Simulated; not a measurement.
**CH$_{5}$AlO: nudged elastic band**

System: CH$_{5}$AlO.
Method: RKS PBE/cc-pVDZ.

It belongs to a series of runs on one base structure; here: band between the two ends.

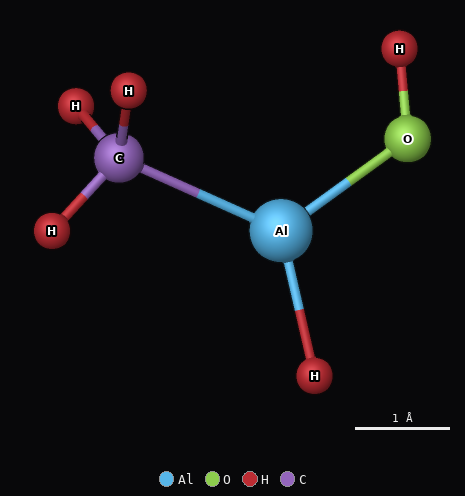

Fig. 1: The structure as given in the input (ball-and-stick view, seen at a tilt). Sticks mark near contacts. Bond lengths as drawn: Al–C 1.97 Å, Al–H 1.60 Å, Al–O 1.75 Å, C–H 1.11 Å and H–O 0.97 Å.

The input:
```yaml
crystal:
  periodic: [false, false, false]
  atoms:
    - { symbol: Al, position_ang: [0.348549, -0.006073, -0.06126] }
    - { symbol: O, position_ang: [0.617239, -0.143541, 1.665013] }
    - { symbol: H, position_ang: [-0.141111, -0.225351, 2.27039] }
    - { symbol: H, position_ang: [1.725063, 0.11747, -0.868799] }
    - { symbol: C, position_ang: [-1.459241, -0.006593, -0.85577] }
    - { symbol: H, position_ang: [-2.021034, -0.929155, -0.594605] }
    - { symbol: H, position_ang: [-2.06382, 0.851645, -0.490618] }
    - { symbol: H, position_ang: [-1.415245, 0.060198, -1.962652] }
basis:
  gaussian: { orbitals: cc-pVDZ }
hamiltonian:
  xc: pbe
neb:
  order_check: false
  images: 7
  f_tol: 0.05
  max_iterations: 60
  spring: { min: 2.0, max: 10.0 }
  final_atoms:
    - { symbol: Al, position_ang: [0.50801255, 0.16076669, -1.23480222] }
    - { symbol: O, position_ang: [0.72825767, 0.13733125, 0.94181542] }
    - { symbol: H, position_ang: [0.03673985, -0.29642522, 1.49003403] }
    - { symbol: H, position_ang: [1.58665378, -0.20769424, 1.26237498] }
    - { symbol: C, position_ang: [-1.50521946, 0.01108633, -0.8980164] }
    - { symbol: H, position_ang: [-1.7614036, -0.96333816, -0.40968023] }
    - { symbol: H, position_ang: [-1.8850304, 0.81708709, -0.22318038] }
    - { symbol: H, position_ang: [-2.11761039, 0.05978628, -1.82684618] }
  initial_path:
    images:
      - { positions_ang: [[0.348549, -0.006073, -0.06126], [0.617239, -0.143541, 1.665013], [-0.141111, -0.225351, 2.27039], [1.725063, 0.11747, -0.868799], [-1.459241, -0.006593, -0.85577], [-2.021034, -0.929155, -0.594605], [-2.06382, 0.851645, -0.490618], [-1.415245, 0.060198, -1.962652]] }
      - { positions_ang: [[0.26149651, -0.00492827, -0.04624832], [0.78138393, -0.10802995, 1.62748606], [-0.01480982, -0.23876396, 2.16647133], [1.73044208, 0.08645549, -0.59708675], [-1.52134372, -0.00459758, -0.88751569], [-2.08337942, -0.92852808, -0.63342194], [-2.12495444, 0.85970577, -0.5375982], [-1.43843511, 0.05728659, -1.99038749]] }
      - { positions_ang: [[0.17444401, -0.00378355, -0.03123664], [0.94552885, -0.07251891, 1.58995911], [0.11149136, -0.25217693, 2.06255266], [1.73582115, 0.05544098, -0.3253745], [-1.58344644, -0.00260217, -0.91926138], [-2.14572484, -0.92790115, -0.67223888], [-2.18608888, 0.86776654, -0.5845784], [-1.46162521, 0.05437518, -2.01812297]] }
      - { positions_ang: [[0.08739152, -0.00263882, -0.01622497], [1.10967378, -0.03700786, 1.55243217], [0.23779254, -0.26558989, 1.95863399], [1.74120023, 0.02442648, -0.05366225], [-1.64554917, -0.00060675, -0.95100707], [-2.20807026, -0.92727423, -0.71105582], [-2.24722332, 0.87582731, -0.6315586], [-1.48481532, 0.05146377, -2.04585846]] }
      - { positions_ang: [[0.00033902, -0.0014941, -0.00121329], [1.2738187, -0.00149681, 1.51490523], [0.36409372, -0.27900285, 1.85471532], [1.74657931, -0.00658803, 0.21805001], [-1.70765189, 0.00138867, -0.98275276], [-2.27041567, -0.9266473, -0.74987276], [-2.30835777, 0.88388807, -0.6785388], [-1.50800543, 0.04855235, -2.07359395]] }
      - { positions_ang: [[0.1272574, 0.0390711, -0.30961052], [1.13742845, 0.0332102, 1.37163277], [0.28225525, -0.28335845, 1.763545], [1.70659793, -0.05686459, 0.47913125], [-1.65704378, 0.00381308, -0.96156867], [-2.14316266, -0.93582002, -0.66482462], [-2.20252592, 0.86718783, -0.56469919], [-1.66040667, 0.05136084, -2.01190701]] }
      - { positions_ang: [[0.25417579, 0.07963629, -0.61800776], [1.00103819, 0.06791722, 1.22836032], [0.20041679, -0.28771404, 1.67237467], [1.66661654, -0.10714114, 0.74021249], [-1.60643568, 0.0062375, -0.94038458], [-2.01590964, -0.94499273, -0.57977649], [-2.09669408, 0.85048758, -0.45085959], [-1.81280791, 0.05416932, -1.95022006]] }
      - { positions_ang: [[0.38109417, 0.12020149, -0.92640499], [0.86464793, 0.10262423, 1.08508787], [0.11857832, -0.29206963, 1.58120435], [1.62663516, -0.15741769, 1.00129373], [-1.55582757, 0.00866191, -0.91920049], [-1.88865662, -0.95416545, -0.49472836], [-1.99086224, 0.83378734, -0.33701998], [-1.96520915, 0.0569778, -1.88853312]] }
      - { positions_ang: [[0.50801255, 0.16076669, -1.23480222], [0.72825767, 0.13733125, 0.94181542], [0.03673985, -0.29642522, 1.49003403], [1.58665378, -0.20769424, 1.26237498], [-1.50521946, 0.01108633, -0.8980164], [-1.7614036, -0.96333816, -0.40968023], [-1.8850304, 0.81708709, -0.22318038], [-2.11761039, 0.05978628, -1.82684618]] }
```

Launch command:
```bash
dft run input.yaml --threads 1 --pin off --max-ram 2048MiB --backend cpu --events-out ev --progress --plain --runs-dir out
```

Output:
```
Engine: dft, aarch64-unknown-linux-gnu
Functional definition: PBE
  parameter kappa = 0.804
  parameter beta = 0.06672455060314922
  exchange = pbe_x(kappa = kappa, mu = beta*pi^2/3)
  correlation = pbe_c(beta = beta)
858 factors; their error is unknown
mean field evaluation 1: about -9743.1653 eV, gradient 7.8e1 eV
mean field evaluation 2: about -9685.1962 eV, gradient 1.6e2 eV
mean field evaluation 4: about -9755.7000 eV, gradient 1.2e1 eV
mean field evaluation 8: about -9756.1035 eV, gradient 1.1e-1 eV
mean field evaluation 16: about -9756.0638 eV, gradient 5.8e-5 eV
mean field -9756.06377433 eV, -358.5287308091 hartree, gradient 5.8e-5 eV, S^2 0.000000; 0 other end points of the search recorded, 0 dependent functions left out
the calculation of the forces begins
reference -9756.06381474 eV, -358.5287322941 hartree; 16, 16 occupied and 55, 55 virtual orbitals, 858 factors
858 factors; their error is unknown
mean field evaluation 32: about -9754.2849 eV, gradient 1.3e-3 eV
mean field -9754.28486654 eV, -358.4633571536 hartree, gradient 4.7e-5 eV, S^2 0.000000; 0 other end points of the search recorded, 0 dependent functions left out
[... from here on the field's lines of each further geometry are left out, up to the last ...]
NEB iter   1: max|band force component| = 1.426e1 eV/Å  barrier→ = 4.4281 eV  barrier← = 2.6492 eV  Δτ_max = 0.2000 Å  (248 SCF iters)
NEB iter   2: max|band force component| = 2.869e0 eV/Å  barrier→ = 3.5115 eV  barrier← = 1.7326 eV  Δτ_max = 0.1974 Å  (231 SCF iters)
NEB iter   3: max|band force component| = 1.894e0 eV/Å  barrier→ = 2.9970 eV  barrier← = 1.2181 eV  Δτ_max = 0.1999 Å  (222 SCF iters)
NEB iter   4: max|band force component| = 9.733e-1 eV/Å  barrier→ = 2.7628 eV  barrier← = 0.9839 eV  Δτ_max = 0.1879 Å  (222 SCF iters)
NEB iter   5: max|band force component| = 4.055e-1 eV/Å  barrier→ = 2.6781 eV  barrier← = 0.8992 eV  CI = image 4  Δτ_max = 0.1962 Å  (209 SCF iters)
NEB iter   6: max|band force component| = 5.140e-1 eV/Å  barrier→ = 2.6530 eV  barrier← = 0.8741 eV  CI = image 4  Δτ_max = 0.0974 Å  (201 SCF iters)
NEB iter   7: max|band force component| = 3.300e-1 eV/Å  barrier→ = 2.6469 eV  barrier← = 0.8680 eV  CI = image 4  Δτ_max = 0.0970 Å  (194 SCF iters)
NEB iter   8: max|band force component| = 2.991e-1 eV/Å  barrier→ = 2.6420 eV  barrier← = 0.8631 eV  CI = image 4  Δτ_max = 0.0981 Å  (197 SCF iters)
NEB iter   9: max|band force component| = 2.486e-1 eV/Å  barrier→ = 2.6365 eV  barrier← = 0.8576 eV  CI = image 4  Δτ_max = 0.0975 Å  (196 SCF iters)
NEB iter  10: max|band force component| = 1.734e-1 eV/Å  barrier→ = 2.6329 eV  barrier← = 0.8540 eV  CI = image 4  Δτ_max = 0.1881 Å  (196 SCF iters)
NEB iter  11: max|band force component| = 1.930e-1 eV/Å  barrier→ = 2.6317 eV  barrier← = 0.8527 eV  CI = image 4  Δτ_max = 0.0421 Å  (203 SCF iters)
NEB iter  12: max|band force component| = 1.073e-1 eV/Å  barrier→ = 2.6314 eV  barrier← = 0.8525 eV  CI = image 4  Δτ_max = 0.0353 Å  (200 SCF iters)
NEB iter  13: max|band force component| = 5.219e-2 eV/Å  barrier→ = 2.6313 eV  barrier← = 0.8524 eV  CI = image 4  Δτ_max = 0.0979 Å  (202 SCF iters)
NEB iter  14: max|band force component| = 1.329e-1 eV/Å  barrier→ = 2.6313 eV  barrier← = 0.8524 eV  CI = image 4  Δτ_max = 0.0503 Å  (200 SCF iters)
the calculation of the forces begins
reference -9754.22660981 eV, -358.4612162583 hartree; 16, 16 occupied and 55, 55 virtual orbitals, 858 factors
858 factors; their error is unknown
mean field evaluation 992: about -9753.4722 eV, gradient 6.7e-2 eV
mean field -9753.43257123 eV, -358.4320358786 hartree, gradient 2.4e-5 eV, S^2 0.000000; 1 other end points of the search recorded, 0 dependent functions left out
the calculation of the forces begins
reference -9753.43260821 eV, -358.4320372376 hartree; 16, 16 occupied and 55, 55 virtual orbitals, 858 factors
NEB iter  15: max|band force component| = 3.516e-2 eV/Å  barrier→ = 2.6312 eV  barrier← = 0.8523 eV  CI = image 4  Δτ_max = 0.0000 Å  (393 SCF iters)
```

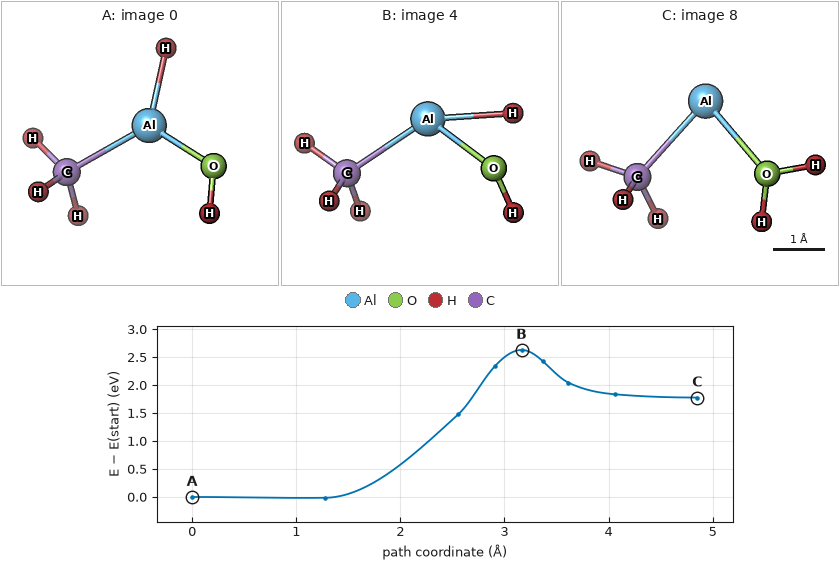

Fig. 2: Images of the last band (counted from 0; ball-and-stick, seen at a tilt) above the energy along the path; the line is a cubic interpolation that uses the forces. The highest image is number 4, 2.631 eV above the start and 0.852 eV above the end (the climbing image); the end lies 1.779 eV above the start. The path is 4.85 Å long. The band converged in 15 iterations.

```
Total energy: -9753.43260821 eV, -358.4320372376 hartree
Atom 0 at     0.355915     0.092064    -0.583455 Å, force    -0.000676    -0.004336     0.003174 eV/Å
Atom 1 at     0.734902     0.212893     1.308613 Å, force    -0.000054     0.005086     0.006674 eV/Å
Atom 2 at     0.389989    -0.361311     2.036621 Å, force     0.001143    -0.000186    -0.005927 eV/Å
Atom 3 at     1.692953    -0.244250     0.469834 Å, force     0.000478    -0.000944    -0.001315 eV/Å
Atom 4 at    -1.599119     0.023156    -0.987727 Å, force    -0.001307    -0.004230     0.000575 eV/Å
Atom 5 at    -2.004441    -0.967297    -0.677153 Å, force     0.001588     0.002484    -0.003406 eV/Å
Atom 6 at    -2.139440     0.800711    -0.403358 Å, force     0.000554     0.001355     0.001887 eV/Å
Atom 7 at    -1.840359     0.162634    -2.061675 Å, force    -0.001727     0.000771    -0.001663 eV/Å
Dipole moment:    -0.277762    -0.186523     0.192414 e Å
this run last wrote the band of iteration 15 to [file]
```

The last band as extended XYZ (Å, eV, eV/Å):
```
8
Properties=species:S:1:pos:R:3:forces:R:3 image=0 energy=-9756.06377
Al    0.3485   -0.0061   -0.0613   -0.0021   0.0012   0.0048
O     0.6172   -0.1435    1.6650    0.0017  -0.0004   0.0028
H    -0.1411   -0.2254    2.2704   -0.0010  -0.0002  -0.0020
H     1.7251    0.1175   -0.8688    0.0020   0.0003  -0.0034
C    -1.4592   -0.0066   -0.8558    0.0001  -0.0002  -0.0049
H    -2.0210   -0.9292   -0.5946   -0.0010  -0.0012   0.0007
H    -2.0638    0.8516   -0.4906    0.0009   0.0011   0.0010
H    -1.4152    0.0602   -1.9627   -0.0005  -0.0005   0.0010
8
Properties=species:S:1:pos:R:3:forces:R:3 image=1 energy=-9756.07812
Al    0.1938   -0.0877    0.0089   -0.0139   0.0085   0.0313
O     0.0383   -0.0106    1.7539    0.0005  -0.0247   0.0024
H     0.8395   -0.1278    2.2949    0.0092   0.0225   0.0070
H     1.6676   -0.2668   -0.6138   -0.0061  -0.0066  -0.0323
C    -1.5138    0.0418   -0.9553   -0.0179   0.0109   0.0193
H    -2.0803   -0.9066   -0.8285   -0.0058  -0.0016  -0.0107
H    -2.1409    0.8464   -0.5159    0.0017  -0.0095  -0.0071
H    -1.4138    0.2299   -2.0426    0.0324   0.0005  -0.0100
8
Properties=species:S:1:pos:R:3:forces:R:3 image=2 energy=-9754.58384
Al    0.3334    0.0756   -0.3144   -0.1027  -0.2239   1.0524
O     0.5539    0.2518    1.4316   -0.7125   0.2380   0.5587
H     0.2953   -0.3819    2.1147   -0.4153   0.0762   0.3752
H     1.8709   -0.2511    0.0252    0.6386  -0.1040  -1.8768
C    -1.5591    0.0283   -0.9960    0.1877  -0.0066  -0.0259
H    -1.9679   -0.9696   -0.7068    0.0935   0.0367  -0.0331
H    -2.1245    0.7741   -0.3902    0.1268  -0.0202  -0.0341
H    -1.8114    0.1915   -2.0625    0.1842   0.0038  -0.0164
8
Properties=species:S:1:pos:R:3:forces:R:3 image=3 energy=-9753.72232
Al    0.3485    0.0961   -0.4624   -0.0518  -0.1027   0.9210
O     0.6532    0.2263    1.3574   -0.6083   0.1916   0.3555
H     0.3484   -0.3737    2.0647   -0.3409   0.0797   0.2503
H     1.7809   -0.2505    0.2913    0.6823  -0.1613  -1.3954
C    -1.5850    0.0254   -0.9954    0.1045  -0.0133  -0.0611
H    -1.9869   -0.9706   -0.6945    0.0613   0.0230  -0.0220
H    -2.1354    0.7862   -0.3954    0.0951  -0.0191  -0.0176
H    -1.8333    0.1793   -2.0640    0.0578   0.0022  -0.0306
8
Properties=species:S:1:pos:R:3:forces:R:3 image=4 energy=-9753.43257
Al    0.3559    0.0921   -0.5835   -0.0007  -0.0043   0.0032
O     0.7349    0.2129    1.3086   -0.0001   0.0051   0.0067
H     0.3900   -0.3613    2.0366    0.0011  -0.0002  -0.0059
H     1.6930   -0.2442    0.4698    0.0005  -0.0009  -0.0013
C    -1.5991    0.0232   -0.9877   -0.0013  -0.0042   0.0006
H    -2.0044   -0.9673   -0.6772    0.0016   0.0025  -0.0034
H    -2.1394    0.8007   -0.4034    0.0006   0.0014   0.0019
H    -1.8404    0.1626   -2.0617   -0.0017   0.0008  -0.0017
8
Properties=species:S:1:pos:R:3:forces:R:3 image=5 energy=-9753.63077
Al    0.3550    0.0818   -0.6842   -0.0001   0.0434  -0.8237
O     0.7987    0.2117    1.2657    0.4905  -0.1457  -0.2820
H     0.4328   -0.3403    2.0118    0.3243  -0.0966  -0.2426
H     1.6309   -0.2308    0.6067   -0.5452   0.1720   1.2327
C    -1.6120    0.0169   -0.9777   -0.0894   0.0059   0.0603
H    -2.0193   -0.9678   -0.6531   -0.0471  -0.0071   0.0091
H    -2.1448    0.8101   -0.4108   -0.0924   0.0267   0.0171
H    -1.8509    0.1370   -2.0566   -0.0405   0.0014   0.0291
8
Properties=species:S:1:pos:R:3:forces:R:3 image=6 energy=-9754.01744
Al    0.3659    0.0714   -0.8364    0.0535   0.0111  -0.6317
O     0.8279    0.2259    1.2366    0.0999   0.0127  -0.0829
H     0.4804   -0.3360    1.9746    0.1788  -0.0929  -0.1681
H     1.6190   -0.2244    0.7839   -0.0567   0.0300   0.7892
C    -1.6280    0.0144   -0.9677   -0.0584   0.0127   0.0292
H    -2.0347   -0.9669   -0.6297   -0.0361   0.0052   0.0173
H    -2.1579    0.8180   -0.4125   -0.0712   0.0194   0.0209
H    -1.8821    0.1162   -2.0471   -0.1097   0.0018   0.0260
8
Properties=species:S:1:pos:R:3:forces:R:3 image=7 energy=-9754.22658
Al    0.4115    0.0800   -1.0464    0.0205   0.0055  -0.0897
O     0.8015    0.1695    1.1301   -0.0116  -0.0295  -0.0441
H     0.3802   -0.3405    1.8608   -0.0449  -0.0028  -0.0530
H     1.7201   -0.1736    1.0597    0.0392   0.0229   0.1260
C    -1.6165    0.0142   -0.9612    0.0079   0.0004   0.0014
H    -2.0024   -0.9593   -0.5743    0.0148   0.0042   0.0207
H    -2.1012    0.8209   -0.3643    0.0254   0.0008   0.0200
H    -2.0028    0.1075   -2.0026   -0.0513  -0.0015   0.0188
8
Properties=species:S:1:pos:R:3:forces:R:3 image=8 energy=-9754.28487
Al    0.5080    0.1608   -1.2348   -0.0035   0.0012   0.0005
O     0.7283    0.1373    0.9418   -0.0033  -0.0004   0.0003
H     0.0367   -0.2964    1.4900   -0.0066  -0.0007   0.0016
H     1.5867   -0.2077    1.2624    0.0068   0.0007  -0.0042
C    -1.5052    0.0111   -0.8980   -0.0223  -0.0098   0.0062
H    -1.7614   -0.9633   -0.4097    0.0046   0.0274  -0.0111
H    -1.8850    0.8171   -0.2232    0.0082  -0.0176  -0.0143
H    -2.1176    0.0598   -1.8268    0.0161  -0.0007   0.0210
```

Results in brief:

```csv
quantity,value
outcome,converged
"highest image above the start",2.631 eV
"highest image above the end",0.852 eV
hardware,"1 thread of Arm Neoverse V2, 24 GiB of memory available, shared host"
wall time,2.4 min
peak memory,0.13 GiB
```

Whether the highest image is a saddle point, and of what order, was not checked.
